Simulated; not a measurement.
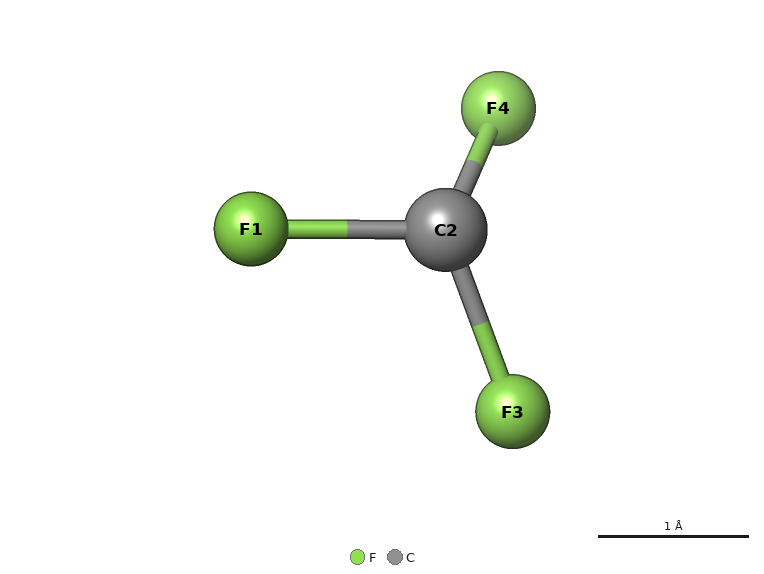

Atoms carry their numbers in the input. The species is neutral and a spin doublet. Computed geometry: PBE0-D4/def2-TZVP optimisation. No frequency run is at hand to confirm it as a minimum.

Q: How are the neighbours of atom 2 arranged?

A: C2 has 3 neighbours (F1 at 1.31, F3 at 1.31, F4 at 1.31 Å); the arrangement is trigonal pyramidal.

Timing: the PBE0-D4/def2-TZVP run behind this (4 atoms in its input) took 11 s of wall time on 2 threads of Arm Neoverse V1. The host was shared, and the program was a development build.
